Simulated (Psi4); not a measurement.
## Run report: C₂H₆F₂, interaction calculation (part 1 of 2)

System: C₂H₆F₂, SMILES CF.CF.
Method: revPBE/3-21G, RKS, dispersion D3(BJ) (Psi4 1.11).

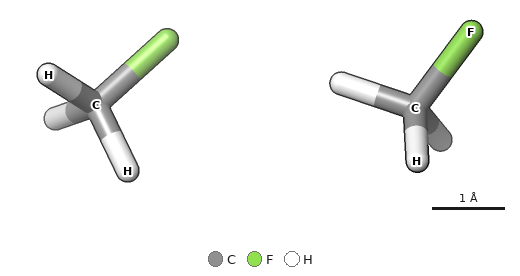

Fig. 1: The structure (stick view, seen on its broad side). Bond lengths as drawn: C–F 1.38 Å and C–H 1.09 Å.

Summary

- outcome: converged
- basis functions: 48
- hardware: 1 thread of AMD EPYC (Zen 3), 24 GiB of memory available, shared host
- wall time: 17 s
- peak memory: 0.43 GiB

Input (job.inp)
```
memory 1.6 GB

molecule {
  0 1
  C     -0.050720     0.032900     0.007820
  F      1.094080    -0.710500    -0.168580
  H     -0.918720    -0.626900    -0.057980
  H     -0.104820     0.796000    -0.771980
  H     -0.019820     0.508500     0.990720
  --
  0 1
  C     -1.307410     2.096410     3.788400
  F     -0.097050     1.849310     3.181520
  H     -2.109070     1.701220     3.160500
  H     -1.431040     3.174620     3.912990
  H     -1.324380     1.605880     4.764270
  symmetry c1
  no_reorient
  no_com
}

set {
  basis 3-21G
  reference rks
}

energy("revpbe-d3(bj)", bsse_type='vmfc')
```

Launched with:
```bash
psi4 job.inp job.out -n 1
```

What the program printed
```
Psi4 1.11 release

  //>>>>>>>>>>>>>>>>>>>>>>>>>>>>>>>>>>>//
  //   ManyBody Setup: N-Body Levels 2 //
  //<<<<<<<<<<<<<<<<<<<<<<<<<<<<<<<<<<<//

    Model chemistry "(auto)" (§A):          5
        Number of 1-body computations:      4 (nocp: 2, cp: 2, vmfc_compute: 4)
        Number of 2-body computations:      1 (nocp: 1, cp: 1, vmfc_compute: 1)

    -----------------------------------------------------------------------
                               Psi4 1.11 release

    h
    h
    h

    -----------------------------------------------------------------------

    Memory:     1.5 GiB
    Threads:    1
                ecpint, einsums, f̶o̶r̶t̶e̶, gauxc, gcp, g̶d̶m̶a̶, geometric, g̶p̶u̶_̶d̶f̶c̶c̶,
                i̶n̶t̶e̶g̶r̶a̶t̶o̶r̶x̶x̶, i̶p̶i̶, libefp, m̶d̶i̶, m̶p̶2̶d̶, m̶r̶c̶c̶, ooo,
                o̶p̶e̶n̶f̶e̶r̶m̶i̶o̶n̶p̶s̶i̶4̶, pcmsolver, p̶s̶i̶4̶f̶o̶c̶k̶c̶i̶, p̶s̶i̶x̶a̶s̶,
                p̶y̶e̶i̶n̶s̶u̶m̶s̶, r̶e̶s̶p̶, s̶i̶m̶i̶n̶t̶, s̶n̶s̶m̶p̶2̶,
                v̶2̶r̶d̶m̶_̶c̶a̶s̶s̶c̶f̶

   => Loading Basis Set <=

    Name: 3-21G
    Role: ORBITAL
    Keyword: BASIS

   => REVPBE-D3(BJ): Empirical Dispersion <=

        s6 =       1.000000
        s8 =       2.355000
        a1 =       0.523800
        a2 =       3.501600

         ---------------------------------------------------------
                                   SCF
                              RKS Reference
                        1 Threads,   1525 MiB Core
         ---------------------------------------------------------

  ==> Geometry <==

    Molecular point group: c1
    Full point group: C1

    Geometry (in Bohr), charge = 0, multiplicity = 1:

       Center              X                  Y                   Z               Mass
    ------------   -----------------  -----------------  -----------------  -----------------
         C           -0.095846909083     0.062171989528     0.014777658301    12.000000000000
         F            2.067511559341    -1.342650412138    -0.318570030230    18.998403162730
         H           -1.736129185981    -1.184669308050    -0.109566320754     1.007825032230
         H           -0.198081092470     1.504221995864    -1.458830774331     1.007825032230
         H           -0.037454371807     0.960925734795     1.872189467014     1.007825032230

  Running in c1 symmetry.

  Rotational constants: A =      5.23213  B =      0.48088  C =      0.48088 [cm^-1]
  Rotational constants: A = 156855.16709  B =  14416.34583  C =  14416.31731 [MHz]
  Nuclear repulsion =   37.451250055602621

  Charge       = 0
  Multiplicity = 1
  Electrons    = 18
  Nalpha       = 9
  Nbeta        = 9

  ==> Algorithm <==

  SCF Algorithm Type is DF.
  DIIS enabled.
  MOM disabled.
  Fractional occupation disabled.
  Guess Type is SAD.
  Energy threshold   = 1.00e-06
  Density threshold  = 1.00e-06
  Integral threshold = 1.00e-12

  ==> Primary Basis <==

  Basis Set: 3-21G
    Blend: 3-21G
    Number of shells: 16
    Number of basis functions: 24
    Number of Cartesian functions: 24
    Spherical Harmonics?: false
    Max angular momentum: 1

  ==> DFT Potential <==

   => LibXC <=

    Version 7.1.2

   => Composite Functional: REVPBE-D3BJ2B <=

    revPBE GGA Exchange-Correlation Functional

    Deriv               =              1
    GGA                 =           TRUE
    Meta                =          FALSE

    Exchange Hybrid     =          FALSE
    MP2 Hybrid          =          FALSE

   => Exchange Functionals <=

    1.0000   XC_GGA_X_PBE_R

   => Correlation Functionals <=

    1.0000     XC_GGA_C_PBE

   => LibXC Density Thresholds  <==

    XC_GGA_C_PBE:  1.00E-12
    XC_GGA_X_PBE_R:  1.00E-15

   => Molecular Quadrature <=

    Radial Scheme          =       TREUTLER
    Pruning Scheme         =           NONE
    Nuclear Scheme         =       TREUTLER

    Blocking Scheme        =         OCTREE
    BS radius alpha        =              1
    Pruning alpha          =              1
    Radial Points          =             75
    Spherical Points       =            302
    Total Points           =         108561
    Total Blocks           =            880
    Max Points             =            256
    Max Functions          =             24
    Weights Tolerance      =       1.00E-15

   => Loading Basis Set <=

    Name: (3-21G AUX)
    Role: JKFIT
    Keyword: DF_BASIS_SCF

  ==> Integral Setup <==

  DFHelper Memory: AOs need 0.002 GiB; user supplied 1.051 GiB.
  SCF_SUBTYPE=INCORE selected. In-core MEM_DF algorithm will be used.
  Using in-core AOs.

  ==> MemDFJK: Density-Fitted J/K Matrices <==

    J tasked:                   Yes
    K tasked:                    No
    wK tasked:                   No
    Memory [MiB]:              1075
    Algorithm:                 Core
    Schwarz Cutoff:           1E-12
    Mask sparsity (%):       0.0000
    Fitting Condition:        1E-10

   => Auxiliary Basis Set <=

  Basis Set: (3-21G AUX)
    Blend: DEF2-UNIVERSAL-JKFIT
    Number of shells: 68
    Number of basis functions: 242
    Number of Cartesian functions: 242
    Spherical Harmonics?: false
    Max angular momentum: 4

  Cached 100.0% of DFT collocation blocks in 0.067 [GiB].

  Minimum eigenvalue in the overlap matrix is 3.4153829412E-02.
  Reciprocal condition number of the overlap matrix is 9.1139796374E-03.
    Using symmetric orthogonalization.

  ==> Pre-Iterations <==

  SCF Guess: Superposition of Atomic Densities via on-the-fly atomic UHF (no occupation information).

   -------------------------
    Irrep   Nso     Nmo
   -------------------------
     A         24      24
   -------------------------
    Total      24      24
   -------------------------

  ==> Iterations <==

                           Total Energy        Delta E     RMS |[F,P]|

   @DF-RKS iter SAD:  -138.58697785547733   -1.38587e+02   0.00000e+00
   @DF-RKS iter   1:  -138.85515754322736   -2.68180e-01   1.57273e-02 ADIIS/DIIS
   @DF-RKS iter   2:  -138.83044658624496    2.47110e-02   1.73038e-02 ADIIS/DIIS
   @DF-RKS iter   3:  -138.92276183417053   -9.23152e-02   1.44712e-03 ADIIS/DIIS
   @DF-RKS iter   4:  -138.92305556260496   -2.93728e-04   8.13091e-04 ADIIS/DIIS
   @DF-RKS iter   5:  -138.92317328070004   -1.17718e-04   9.15016e-05 DIIS
   @DF-RKS iter   6:  -138.92317528844589   -2.00775e-06   4.67890e-06 DIIS
   @DF-RKS iter   7:  -138.92317529452527   -6.07938e-09   4.59626e-07 DIIS
  Energy and wave function converged.

  ==> Post-Iterations <==

   Electrons on quadrature grid:
      Ntotal   =   17.9999969128 ; deviation = -3.087e-06

    Orbital Energies [Eh]
    ---------------------

    Doubly Occupied:

       1A    -24.107247     2A     -9.905230     3A     -1.064071
       4A     -0.620206     5A     -0.411629     6A     -0.411609
       7A     -0.400251     8A     -0.248680     9A     -0.248674

    Virtual:

      10A      0.100927    11A      0.133068    12A      0.159077
      13A      0.159107    14A      0.642513    15A      0.692352
      16A      0.692369    17A      0.916944    18A      0.967910
      19A      0.967960    20A      1.522814    21A      1.877717
      22A      1.877726    23A      1.994310    24A      3.457242

    Final Occupation by Irrep:
              A
    DOCC [     9 ]
    NA   [     9 ]
    NB   [     9 ]

  @DF-RKS Final Energy:  -138.92317529452527

   => Energetics <=

    Nuclear Repulsion Energy =             37.4512500556026211
    One-Electron Energy =                -265.7293928920852863
    Two-Electron Energy =                 106.2786546856351038
    DFT Exchange-Correlation Energy =     -16.9199592834083319
    Empirical Dispersion Energy =          -0.0037278602693876
    VV10 Nonlocal Energy =                  0.0000000000000000
    Total Energy =                       -138.9231752945252651

Computation Completed

Properties will be evaluated at   0.000000,   0.000000,   0.000000 [a0]

Properties computed using the SCF density matrix

 Multipole Moments:

 ------------------------------------------------------------------------------------
     Multipole            Electronic (a.u.)      Nuclear  (a.u.)        Total (a.u.)
 ------------------------------------------------------------------------------------

 L = 1.  Multiply by 2.5417464519 to convert [e a0] to [Debye]
 Dipole X            :        -16.5877898           16.0608579           -0.5269319
 Dipole Y            :         10.7724798          -10.4303433            0.3421364
 Dipole Z            :          2.5558726           -2.4746720            0.0812006
 Magnitude           :                                                    0.6334888

 ------------------------------------------------------------------------------------

	total time  =          2 seconds =       0.03 minutes

    Psi4 run time: 0:00:01.99

    -----------------------------------------------------------------------
                               Psi4 1.11 release

    h
    h
    h

    -----------------------------------------------------------------------

    Memory:     1.5 GiB
    Threads:    1
                ecpint, einsums, f̶o̶r̶t̶e̶, gauxc, gcp, g̶d̶m̶a̶, geometric, g̶p̶u̶_̶d̶f̶c̶c̶,
                i̶n̶t̶e̶g̶r̶a̶t̶o̶r̶x̶x̶, i̶p̶i̶, libefp, m̶d̶i̶, m̶p̶2̶d̶, m̶r̶c̶c̶, ooo,
                o̶p̶e̶n̶f̶e̶r̶m̶i̶o̶n̶p̶s̶i̶4̶, pcmsolver, p̶s̶i̶4̶f̶o̶c̶k̶c̶i̶, p̶s̶i̶x̶a̶s̶,
                p̶y̶e̶i̶n̶s̶u̶m̶s̶, r̶e̶s̶p̶, s̶i̶m̶i̶n̶t̶, s̶n̶s̶m̶p̶2̶,
                v̶2̶r̶d̶m̶_̶c̶a̶s̶s̶c̶f̶

  ==> Geometry <==

    Molecular point group: c1
    Full point group: C1

    Geometry (in Bohr), charge = 0, multiplicity = 1:

       Center              X                  Y                   Z               Mass
    ------------   -----------------  -----------------  -----------------  -----------------
         C           -2.470646833685     3.961640746671     7.159038453684    12.000000000000
         F           -0.183397920476     3.494689421070     6.012201462667    18.998403162730
         H           -3.985564679419     3.214839879151     5.972479419509     1.007825032230
         H           -2.704273674575     5.999162352401     7.394479431655     1.007825032230
         H           -2.502715486034     3.034673390350     9.003165487735     1.007825032230

  Running in c1 symmetry.

  Rotational constants: A =      1.26273  B =      0.02991  C =      0.02939 [cm^-1]
  Rotational constants: A =  37855.78302  B =    896.77297  C =    880.94082 [MHz]
  Nuclear repulsion =   37.451216427842603

  Charge       = 0
  Multiplicity = 1
  Electrons    = 18
  Nalpha       = 9
  Nbeta        = 9

   => Molecular Quadrature <=

    Radial Scheme          =       TREUTLER
    Pruning Scheme         =           NONE
    Nuclear Scheme         =       TREUTLER

    Blocking Scheme        =         OCTREE
    BS radius alpha        =              1
    Pruning alpha          =              1
    Radial Points          =             75
    Spherical Points       =            302
    Total Points           =         108535
    Total Blocks           =            888
    Max Points             =            256
    Max Functions          =             24
    Weights Tolerance      =       1.00E-15

   => Auxiliary Basis Set <=

  Basis Set: (3-21G AUX)
    Blend: DEF2-UNIVERSAL-JKFIT
    Number of shells: 68
    Number of basis functions: 242
    Number of Cartesian functions: 242
    Spherical Harmonics?: false
    Max angular momentum: 4

  Cached 100.0% of DFT collocation blocks in 0.067 [GiB].

  Minimum eigenvalue in the overlap matrix is 3.4153811631E-02.
  Reciprocal condition number of the overlap matrix is 9.1139737406E-03.
    Using symmetric orthogonalization.

  ==> Iterations <==

                           Total Energy        Delta E     RMS |[F,P]|

   @DF-RKS iter SAD:  -138.58697366964444   -1.38587e+02   0.00000e+00
   @DF-RKS iter   1:  -138.85515662054516   -2.68183e-01   1.57273e-02 ADIIS/DIIS
   @DF-RKS iter   2:  -138.83044565094346    2.47110e-02   1.73038e-02 ADIIS/DIIS
   @DF-RKS iter   3:  -138.92276091610307   -9.23153e-02   1.44714e-03 ADIIS/DIIS
   @DF-RKS iter   4:  -138.92305465344111   -2.93737e-04   8.13098e-04 ADIIS/DIIS
   @DF-RKS iter   5:  -138.92317237379442   -1.17720e-04   9.15023e-05 DIIS
   @DF-RKS iter   6:  -138.92317438157485   -2.00778e-06   4.67884e-06 DIIS
   @DF-RKS iter   7:  -138.92317438765417   -6.07932e-09   4.59619e-07 DIIS
  Energy and wave function converged.

  ==> Post-Iterations <==

   Electrons on quadrature grid:
      Ntotal   =   17.9999928717 ; deviation = -7.128e-06

    Final Occupation by Irrep:
              A
    DOCC [     9 ]
    NA   [     9 ]
    NB   [     9 ]

  @DF-RKS Final Energy:  -138.92317438765417

   => Energetics <=

    Nuclear Repulsion Energy =             37.4512164278426027
    One-Electron Energy =                -265.7293312165630255
    Two-Electron Energy =                 106.2786262650684250
    DFT Exchange-Correlation Energy =     -16.9199580040756672
    Empirical Dispersion Energy =          -0.0037278599265246
    VV10 Nonlocal Energy =                  0.0000000000000000
    Total Energy =                       -138.9231743876541714

Computation Completed

Properties will be evaluated at   0.000000,   0.000000,   0.000000 [a0]

Properties computed using the SCF density matrix

 Multipole Moments:

 ------------------------------------------------------------------------------------
     Multipole            Electronic (a.u.)      Nuclear  (a.u.)        Total (a.u.)
 ------------------------------------------------------------------------------------

 L = 1.  Multiply by 2.5417464519 to convert [e a0] to [Debye]
 Dipole X            :         25.1099073          -25.6670161           -0.5571088
 Dipole Y            :        -67.3570179           67.4707249            0.1137070
 Dipole Z            :       -119.1548554          119.4341682            0.2793129
 Magnitude           :                                                    0.6334944

 ------------------------------------------------------------------------------------

	total time  =          2 seconds =       0.03 minutes

    Psi4 run time: 0:00:01.52

    -----------------------------------------------------------------------
                               Psi4 1.11 release

    h
    h
    h

    -----------------------------------------------------------------------
```
